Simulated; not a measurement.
GeH3F: geometry relaxation

System: GeH3F.
Method: RKS PBE-D4/def2-SVP.

The input holds or restrains some coordinates. It belongs to a series of runs on one base structure; here: pulled along the bonds that form and break, towards end B. Figures and captions count atoms from 1; the log counts them from 0 in places.

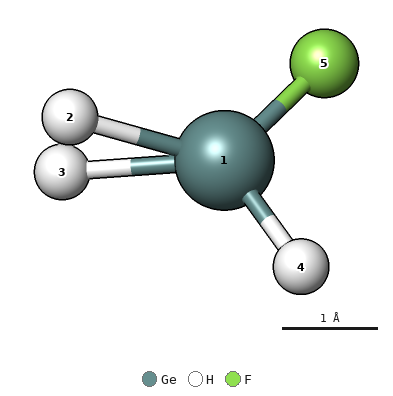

**Figure 1.** The input geometry (ball-and-stick view, seen at a tilt; atoms are numbered from 1 in the order of the input). Sticks mark near contacts. Bond lengths as drawn: F–Ge 1.68 Å and Ge–H 1.55 to 1.75 Å.

The input
```yaml
crystal:
  periodic: [false, false, false]
  atoms:
    - { symbol: Ge, position_ang: [0.0, 0.0, 0.0] }
    - { symbol: H, position_ang: [1.0763, 0.0, 1.3798] }
    - { symbol: H, position_ang: [1.6596, 0.0, 0.5553] }
    - { symbol: H, position_ang: [-0.73, 1.2648, -0.5162] }
    - { symbol: F, position_ang: [-0.7913, -1.3709, -0.5594] }
basis:
  gaussian: { orbitals: def2-SVP }
hamiltonian:
  xc: pbe
  dispersion: d4
relax:
  f_tol: 0.15
  max_steps: 25
  restrain:
    - { distance: [1, 2], at: 0.66, k: 30.0 }
    - { distance: [0, 1], at: 2.75, k: 30.0 }
    - { distance: [0, 2], at: 2.75, k: 30.0 }
```

Hardware: 1 thread of Arm Neoverse V1, 24 GiB of memory available, shared host.

Launched with:
```bash
dft run input.yaml --threads 1 --pin off --max-ram 2048MiB --backend cpu --events-out ev --progress --plain --runs-dir out
```

What the program printed
```
The last accepted step is kept in [file] (removed where the run ends without a failure and the disk answers)
Engine: dft, aarch64-unknown-linux-gnu
Functional definition: PBE
  parameter kappa = 0.804
  parameter beta = 0.06672455060314922
  exchange = pbe_x(kappa = kappa, mu = beta*pi^2/3)
  correlation = pbe_c(beta = beta)
673 factors; their error is unknown
mean field evaluation 1: about -59257.8139 eV, gradient 3.6e1 eV
mean field evaluation 2: about -59249.3134 eV, gradient 8.3e1 eV
mean field evaluation 4: about -59259.6041 eV, gradient 4.6e0 eV
mean field evaluation 8: about -59259.6223 eV, gradient 9.2e-2 eV
mean field evaluation 16: about -59256.3959 eV, gradient 1.1e1 eV
mean field -59259.62229874 eV, -2177.7509518641 hartree, gradient 7.7e-5 eV, S^2 0.000000; 0 other end points of the search recorded, 0 dependent functions left out
the calculation of the forces begins
reference -59259.62232604 eV, -2177.7509528671 hartree; 22, 22 occupied and 39, 39 virtual orbitals, 673 factors
relax step   1: F+E_penalty+E_count = -59259.67452842 eV  Δ(F+E_penalty+E_count) = +0.000e0 eV  max|allowed force component| = 3.235e0 eV/Å  E_restraint = 31.83804111 eV  max|allowed force component, restraints' pulls added| = 4.392e1 eV/Å  Δτ_max = 0.0000 Å  (26 SCF iters, accepted)
  distance H 1 - H 2 = 1.0100 Å
  distance Ge 0 - H 1 = 1.7499 Å
  distance Ge 0 - H 2 = 1.7500 Å
these checks for a lower state are left out or cut short: starts, cluster_reference, orbital_swaps, neighbouring_geometries, increment
673 factors; their error is unknown
mean field -59258.38222962 eV, -2177.7053801646 hartree, gradient 1.2e-5 eV, S^2 0.000000; 0 other end points of the search recorded, 0 dependent functions left out
[... from here on the field's lines of each further geometry are left out, up to the last ...]
relax step   2: F+E_penalty+E_count = -59258.45672480 eV  Δ(F+E_penalty+E_count) = +1.218e0 eV  max|allowed force component| = 4.812e0 eV/Å  E_restraint = 16.71826442 eV  max|allowed force component, restraints' pulls added| = 2.887e1 eV/Å  Δτ_max = 0.1950 Å  (36 SCF iters, accepted)
relax step   3: F+E_penalty+E_count = -59257.41564998 eV  Δ(F+E_penalty+E_count) = +1.041e0 eV  max|allowed force component| = 4.550e0 eV/Å  E_restraint = 6.05495431 eV  max|allowed force component, restraints' pulls added| = 1.635e1 eV/Å  Δτ_max = 0.1949 Å  (42 SCF iters, accepted)
relax step   4: F+E_penalty+E_count = -59259.16543474 eV  Δ(F+E_penalty+E_count) = -1.750e0 eV  max|allowed force component| = 6.272e0 eV/Å  E_restraint = 0.55845006 eV  max|allowed force component, restraints' pulls added| = 6.272e0 eV/Å  Δτ_max = 0.1947 Å  (50 SCF iters, accepted)
relax step   5: F+E_penalty+E_count = -59260.60533570 eV  Δ(F+E_penalty+E_count) = -1.440e0 eV  max|allowed force component| = 3.716e0 eV/Å  E_restraint = 0.00744018 eV  max|allowed force component, restraints' pulls added| = 3.716e0 eV/Å  Δτ_max = 0.1968 Å  (30 SCF iters, accepted)
relax step   6: F+E_penalty+E_count = -59261.65055030 eV  Δ(F+E_penalty+E_count) = -1.045e0 eV  max|allowed force component| = 2.339e0 eV/Å  E_restraint = 0.04700070 eV  max|allowed force component, restraints' pulls added| = 2.441e0 eV/Å  Δτ_max = 0.1947 Å  (32 SCF iters, accepted)
relax step   7: F+E_penalty+E_count = -59262.11098519 eV  Δ(F+E_penalty+E_count) = -4.604e-1 eV  max|allowed force component| = 1.731e0 eV/Å  E_restraint = 0.05012229 eV  max|allowed force component, restraints' pulls added| = 5.615e-1 eV/Å  Δτ_max = 0.1950 Å  (32 SCF iters, accepted)
relax step   8: F+E_penalty+E_count = -59262.18221067 eV  Δ(F+E_penalty+E_count) = -7.123e-2 eV  max|allowed force component| = 1.777e0 eV/Å  E_restraint = 0.05498679 eV  max|allowed force component, restraints' pulls added| = 3.242e-1 eV/Å  Δτ_max = 0.1943 Å  (32 SCF iters, accepted)
relax step   9: F+E_penalty+E_count = -59262.20832989 eV  Δ(F+E_penalty+E_count) = -2.612e-2 eV  max|allowed force component| = 1.680e0 eV/Å  E_restraint = 0.06009530 eV  max|allowed force component, restraints' pulls added| = 1.725e-1 eV/Å  Δτ_max = 0.0598 Å  (27 SCF iters, accepted)
relax step  10: F+E_penalty+E_count = -59262.27801875 eV  Δ(F+E_penalty+E_count) = -6.969e-2 eV  max|allowed force component| = 1.453e0 eV/Å  E_restraint = 0.08429417 eV  max|allowed force component, restraints' pulls added| = 6.818e-1 eV/Å  Δτ_max = 0.1955 Å  (31 SCF iters, accepted)
relax step  11: F+E_penalty+E_count = -59262.35870489 eV  Δ(F+E_penalty+E_count) = -8.069e-2 eV  max|allowed force component| = 1.227e0 eV/Å  E_restraint = 0.09659318 eV  max|allowed force component, restraints' pulls added| = 1.009e0 eV/Å  Δτ_max = 0.1952 Å  (31 SCF iters, accepted)
relax step  12: F+E_penalty+E_count = -59262.41249233 eV  Δ(F+E_penalty+E_count) = -5.379e-2 eV  max|allowed force component| = 1.304e0 eV/Å  E_restraint = 0.06576971 eV  max|allowed force component, restraints' pulls added| = 6.256e-1 eV/Å  Δτ_max = 0.2000 Å  (30 SCF iters, accepted)
relax step  13: F+E_penalty+E_count = -59262.50654100 eV  Δ(F+E_penalty+E_count) = -9.405e-2 eV  max|allowed force component| = 1.328e0 eV/Å  E_restraint = 0.06948797 eV  max|allowed force component, restraints' pulls added| = 3.968e-1 eV/Å  Δτ_max = 0.2000 Å  (32 SCF iters, accepted)
relax step  14: F+E_penalty+E_count = -59262.54921988 eV  Δ(F+E_penalty+E_count) = -4.268e-2 eV  max|allowed force component| = 1.354e0 eV/Å  E_restraint = 0.06857776 eV  max|allowed force component, restraints' pulls added| = 2.420e-1 eV/Å  Δτ_max = 0.1949 Å  (31 SCF iters, accepted)
relax step  15: F+E_penalty+E_count = -59262.53343792 eV  Δ(F+E_penalty+E_count) = +1.578e-2 eV  max|allowed force component| = 1.700e0 eV/Å  E_restraint = 0.04850099 eV  max|allowed force component, restraints' pulls added| = 3.960e-1 eV/Å  Δτ_max = 0.1811 Å  (28 SCF iters, accepted)
relax step  16: F+E_penalty+E_count = -59262.57620336 eV  Δ(F+E_penalty+E_count) = -4.277e-2 eV  max|allowed force component| = 6.441e-1 eV/Å  E_restraint = 0.11373098 eV  max|allowed force component, restraints' pulls added| = 1.159e0 eV/Å  Δτ_max = 0.1149 Å  (28 SCF iters, rejected (line search))
relax step  17: F+E_penalty+E_count = -59262.55093332 eV  Δ(F+E_penalty+E_count) = -1.750e-2 eV  max|allowed force component| = 1.306e0 eV/Å  E_restraint = 0.06218982 eV  max|allowed force component, restraints' pulls added| = 3.558e-2 eV/Å  Δτ_max = 0.0574 Å  (26 SCF iters, accepted)
relax step  18: F+E_penalty+E_count = -59262.57954564 eV  Δ(F+E_penalty+E_count) = -2.861e-2 eV  max|allowed force component| = 7.692e-1 eV/Å  E_restraint = 0.10671978 eV  max|allowed force component, restraints' pulls added| = 1.074e0 eV/Å  Δτ_max = 0.0975 Å  (26 SCF iters, rejected (line search))
the calculation of the forces begins
reference -59262.49529256 eV, -2177.8565324396 hartree; 22, 22 occupied and 39, 39 virtual orbitals, 673 factors
relax step  19: F+E_penalty+E_count = -59262.54893902 eV  Δ(F+E_penalty+E_count) = +1.994e-3 eV  max|allowed force component| = 1.320e0 eV/Å  E_restraint = 0.06000443 eV  max|allowed force component, restraints' pulls added| = 3.322e-2 eV/Å  Δτ_max = 0.0389 Å  (26 SCF iters, accepted)
  distance H 1 - H 2 = 0.7232 Å
  distance Ge 0 - H 1 = 2.7484 Å
  distance Ge 0 - H 2 = 2.7491 Å
673 factors; their error is unknown
mean field evaluation 160: about -59259.9074 eV, gradient 3.9e1 eV
```

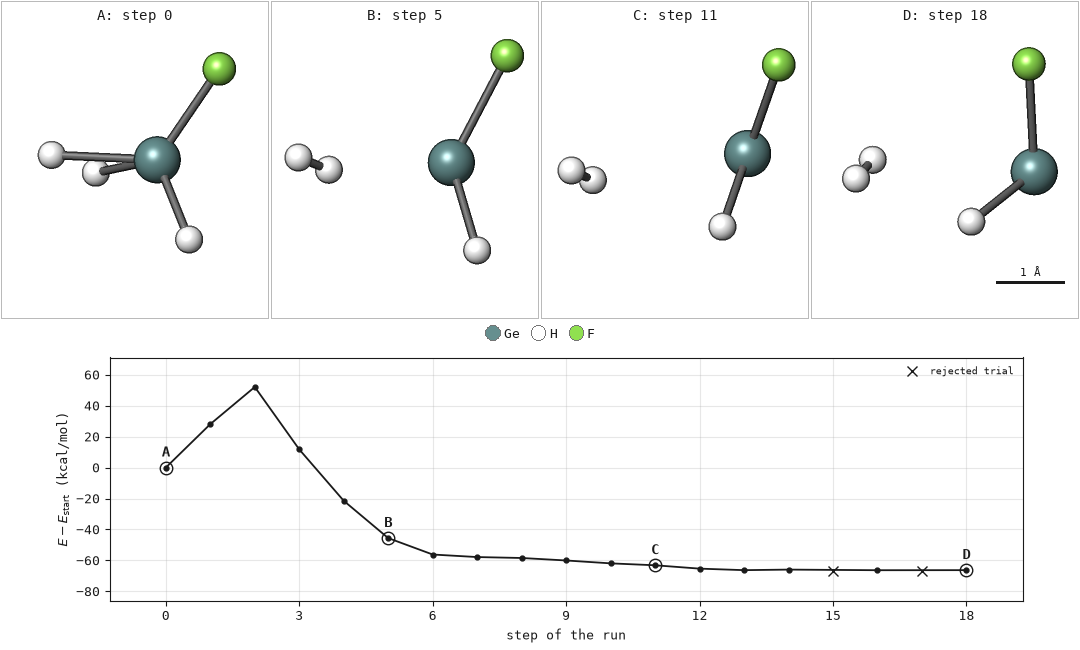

**Figure 2.** Frames of the restrained relaxation (ball-and-stick view, seen at a tilt) above the curves, on which the letters mark them (the first geometry is step 0 here and step 1 in the log).

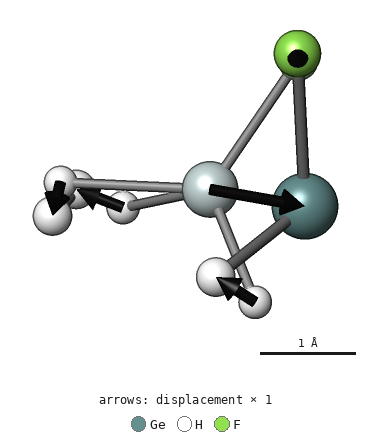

**Figure 3.** Start (faint) and end (solid) with the displacements as black arrows, at true length (ball-and-stick view, seen at a tilt). The two geometries are laid on each other by the best rigid fit. Over 18 geometry steps the energy falls by 66.3 kcal/mol. Largest force component: 3.2 eV/Å at the start, 1.3 eV/Å at the end. The line search rejected the trial steps at points 15, 17 (counted from 0) and went back. The atom that moves furthest after the best rigid fit is Ge1 (1.03 Å). By element the largest moves are Ge 1.03 Å, H 0.53 Å, F 0.25 Å. Among the contacts that change: Ge1–H2 1.750 → 2.748 Å, H2–H3 1.010 → 0.723 Å, Ge1–F5 1.679 → 1.779 Å, Ge1–H4 1.549 → 1.634 Å. New bonds form: H2–H3 (1.01 → 0.72 Å). Bonds break: Ge1–H2 (1.75 → 2.75 Å), Ge1–H3 (1.75 → 2.75 Å). Among the angles that change: H4–Ge1–F5 109.5° → 95.5°. (Atoms are counted from 1 in the order of the input.)

```
mean field -59262.49526499 eV, -2177.8565314265 hartree, gradient 1.2e-5 eV, S^2 0.000000; 1 other end points of the search recorded, 0 dependent functions left out
the calculation of the forces begins
reference -59262.49529256 eV, -2177.8565324396 hartree; 22, 22 occupied and 39, 39 virtual orbitals, 673 factors
Total energy: -59262.54896659 eV, -2177.8585049236 hartree
Atom 0 at    -0.000904    -0.063253    -1.034381 Å, force     0.027235    -0.013142     0.096937 eV/Å
Atom 1 at     1.262218     0.313535     1.377336 Å, force    -1.239295     1.314933     0.677975 eV/Å
Atom 2 at     1.715895    -0.181883     1.109406 Å, force     1.193572    -1.320197    -0.754051 eV/Å
Atom 3 at    -0.643290     1.144285    -0.140398 Å, force     0.003621     0.007011    -0.006972 eV/Å
Atom 4 at    -1.119319    -1.318784    -0.452463 Å, force     0.014868     0.011395    -0.013888 eV/Å
Dipole moment:     0.272966     0.216153    -0.065185 e Å
```

Trajectory as extended XYZ (Å, eV, eV/Å), 19 frames, from step=1 to step=19
```
5
Properties=species:S:1:pos:R:3:forces:R:3 step=1 energy=-59259.67453
Ge    0.0000    0.0000    0.0000    2.9820   2.8242   2.1073
H     1.0763    0.0000    1.3798   -2.9802  -0.1048   1.2771
H     1.6596    0.0000    0.5553    0.2102  -0.1052  -3.2353
H    -0.7300    1.2648   -0.5162    0.5606  -0.2132   0.3968
F    -0.7913   -1.3709   -0.5594   -0.7725  -2.4010  -0.5458
5
Properties=species:S:1:pos:R:3:forces:R:3 step=2 energy=-59258.45672
Ge   -0.1579    0.0248   -0.1117    4.8124   2.3421   3.3973
H     1.1724   -0.0004    1.4362   -2.0343  -0.0081  -0.4135
H     1.7447   -0.0004    0.6271   -1.0703  -0.0085  -1.7803
H    -0.7355    1.2737   -0.5201   -0.3399   1.6320  -0.2383
F    -0.8092   -1.4038   -0.5720   -1.3678  -3.9574  -0.9651
5
Properties=species:S:1:pos:R:3:forces:R:3 step=3 energy=-59257.41565
Ge   -0.3157    0.0491   -0.2234    3.8083   0.9695   2.6185
H     1.2953   -0.0044    1.4601   -0.8316   0.0275  -0.7793
H     1.8081   -0.0044    0.7350   -1.0389   0.0268  -0.5249
H    -0.7479    1.3048   -0.5288   -0.7662   3.5266  -0.5112
F    -0.8252   -1.4512   -0.5833   -1.1716  -4.5504  -0.8031
5
Properties=species:S:1:pos:R:3:forces:R:3 step=4 energy=-59259.16544
Ge   -0.4696    0.0882   -0.3361    5.2322  -4.1292   3.5461
H     1.4359   -0.0103    1.4670   -0.0331   0.0137   1.1450
H     1.8611   -0.0103    0.8658    1.0564   0.0129  -0.4118
H    -0.7639    1.3988   -0.5385   -3.7877   6.2718  -2.5895
F    -0.8488   -1.5725   -0.5987   -2.4678  -2.1692  -1.6898
5
Properties=species:S:1:pos:R:3:forces:R:3 step=5 energy=-59260.60534
Ge   -0.4457    0.1033   -0.3274    2.6923  -3.7164   1.7394
H     1.5760   -0.0143    1.5334   -1.8086   0.0032   3.2274
H     1.9714   -0.0145    0.9773    2.4416   0.0012  -2.7679
H    -0.9100    1.4857   -0.6377   -2.4176   2.2809  -1.6025
F    -0.9772   -1.6664   -0.6861   -0.9078   1.4311  -0.5964
5
Properties=species:S:1:pos:R:3:forces:R:3 step=6 energy=-59261.65055
Ge   -0.3714    0.0523   -0.2922    1.1788  -0.8019   0.6651
H     1.6564   -0.0234    1.6032   -1.2138   0.0050   2.3385
H     2.0661   -0.0246    1.0332    1.8096  -0.0046  -1.8949
H    -1.0705    1.4503   -0.7420   -1.1201  -0.0708  -0.7023
F    -1.0659   -1.5606   -0.7428   -0.6546   0.8723  -0.4064
5
Properties=species:S:1:pos:R:3:forces:R:3 step=7 energy=-59262.11098
Ge   -0.2687    0.0325   -0.2511   -0.4933  -0.0086  -0.4507
H     1.7181   -0.0220    1.6584   -0.7795   0.0104   1.7309
H     2.1424   -0.0251    1.0801    1.3855  -0.0076  -1.2601
H    -1.2002    1.3265   -0.8187   -0.0422  -0.5558   0.0016
F    -1.1769   -1.4179   -0.8092   -0.0704   0.5615  -0.0217
5
Properties=species:S:1:pos:R:3:forces:R:3 step=8 energy=-59262.18221
Ge   -0.2056   -0.0398   -0.2666   -1.0654   0.0363  -0.8133
H     1.7522    0.0104    1.6882   -0.8958  -0.0062   1.7765
H     2.1876    0.0229    1.1203    1.4346   0.0558  -1.3218
H    -1.2027    1.2070   -0.7974    0.3242  -0.2138   0.2179
F    -1.3169   -1.3065   -0.8851    0.2025   0.1278   0.1407
5
Properties=species:S:1:pos:R:3:forces:R:3 step=9 energy=-59262.20833
Ge   -0.1874   -0.0664   -0.3101   -0.8110  -0.0832  -0.7129
H     1.7317    0.0262    1.6830   -0.8679   0.0018   1.6799
H     2.1783    0.0406    1.1208    1.3681   0.0641  -1.2194
H    -1.1655    1.2055   -0.7505    0.1725  -0.1245   0.1422
F    -1.3425   -1.3120   -0.8836    0.1383   0.1418   0.1102
5
Properties=species:S:1:pos:R:3:forces:R:3 step=10 energy=-59262.27802
Ge   -0.0961   -0.1288   -0.4714   -0.9456  -0.2598  -0.7497
H     1.6670    0.0659    1.6696   -0.9306   0.0388   1.4531
H     2.1567    0.0745    1.1368    1.2297   0.0436  -1.0492
H    -1.1005    1.1905   -0.6221    0.2316  -0.1546   0.1552
F    -1.4125   -1.3082   -0.8534    0.4149   0.3320   0.1905
5
Properties=species:S:1:pos:R:3:forces:R:3 step=11 energy=-59262.35870
Ge   -0.0172   -0.1974   -0.6362   -0.7028   0.4463  -0.4339
H     1.5706    0.1146    1.6293   -1.0147   0.1167   1.2274
H     2.1016    0.0916    1.1312    1.1250  -0.0444  -0.9449
H    -1.0173    1.1639   -0.4729    0.5330  -0.3711   0.0828
F    -1.4232   -1.2789   -0.7919    0.0595  -0.1475   0.0687
5
Properties=species:S:1:pos:R:3:forces:R:3 step=12 energy=-59262.41249
Ge    0.0173   -0.2306   -0.7511   -0.6083   0.5609  -0.1696
H     1.4634    0.1546    1.5699   -1.2958   0.1997   1.2278
H     2.0211    0.1008    1.1097    1.3036  -0.1501  -1.0522
H    -0.8787    1.1698   -0.3287    0.5072  -0.5950  -0.0801
F    -1.4086   -1.3007   -0.7403    0.0934  -0.0154   0.0742
5
Properties=species:S:1:pos:R:3:forces:R:3 step=13 energy=-59262.50654
Ge    0.0283   -0.2092   -0.8627   -0.2918   0.1499  -0.0584
H     1.3599    0.2273    1.5098   -1.3277   0.4492   0.9901
H     1.9379    0.0557    1.1022    1.2754  -0.4352  -0.9314
H    -0.7309    1.1122   -0.2069    0.1972  -0.2126  -0.0440
F    -1.3805   -1.2921   -0.6828    0.1468   0.0487   0.0437
5
Properties=species:S:1:pos:R:3:forces:R:3 step=14 energy=-59262.54922
Ge    0.0126   -0.1352   -0.9869   -0.0101   0.1148   0.0828
H     1.2513    0.2600    1.4370   -1.3542   0.7317   0.8077
H     1.8143   -0.0397    1.0868    1.3030  -0.7516  -0.8567
H    -0.6184    1.1231   -0.1330    0.0308  -0.1267  -0.0642
F    -1.2452   -1.3142   -0.5444    0.0305   0.0318   0.0304
5
Properties=species:S:1:pos:R:3:forces:R:3 step=15 energy=-59262.53344
Ge    0.0058   -0.0872   -1.0126   -0.0029   0.0093   0.0875
H     1.3124    0.3688    1.3629   -1.2802   1.6839   0.6722
H     1.7132   -0.1811    1.1376    1.2328  -1.7001  -0.7338
H    -0.6421    1.1164   -0.1128    0.0191  -0.0082  -0.0257
F    -1.1747   -1.3231   -0.5155    0.0312   0.0151  -0.0002
5
Properties=species:S:1:pos:R:3:forces:R:3 step=16 energy=-59262.57620 accepted=F
Ge   -0.0018   -0.0558   -1.0614   -0.2661  -0.2039   0.3768
H     1.2207    0.3123    1.3711   -0.6441   0.6258   0.2975
H     1.7058   -0.1844    1.0957    0.6137  -0.6396  -0.3907
H    -0.6077    1.1477   -0.1195    0.0376  -0.0665  -0.1049
F    -1.1023   -1.3259   -0.4264    0.2589   0.2842  -0.1787
5
Properties=species:S:1:pos:R:3:forces:R:3 step=17 energy=-59262.55093
Ge   -0.0005   -0.0755   -1.0231    0.0611   0.0026   0.0601
H     1.2735    0.3294    1.3781   -1.2011   1.2955   0.6490
H     1.7240   -0.1732    1.1150    1.1524  -1.3057  -0.7215
H    -0.6365    1.1363   -0.1301   -0.0118  -0.0053   0.0014
F    -1.1459   -1.3232   -0.4805   -0.0005   0.0128   0.0110
5
Properties=species:S:1:pos:R:3:forces:R:3 step=18 energy=-59262.57955 accepted=F
Ge   -0.0027   -0.0590   -1.0449    0.0032  -0.0653   0.1327
H     1.2112    0.2585    1.4028   -0.7692   0.5818   0.4112
H     1.7421   -0.1501    1.0783    0.7249  -0.5843  -0.4980
H    -0.6322    1.1575   -0.1564   -0.0081   0.0124  -0.0017
F    -1.1038   -1.3130   -0.4203    0.0492   0.0554  -0.0442
5
Properties=species:S:1:pos:R:3:forces:R:3 step=19 energy=-59262.54894
Ge   -0.0009   -0.0633   -1.0344    0.0272  -0.0131   0.0969
H     1.2622    0.3135    1.3773   -1.2393   1.3149   0.6780
H     1.7159   -0.1819    1.1094    1.1936  -1.3202  -0.7541
H    -0.6433    1.1443   -0.1404    0.0036   0.0070  -0.0070
F    -1.1193   -1.3188   -0.4525    0.0149   0.0114  -0.0139
```

Results in brief

```csv
quantity,value
outcome,converged under the restraints of the input
total energy,−59262.5490 eV
mean-field energy,−59262.4953 eV
"largest force (length of the vector) at the end, held atoms and coordinates included",1.933 eV/Å
wall time,22 s
peak memory,0.11 GiB
```
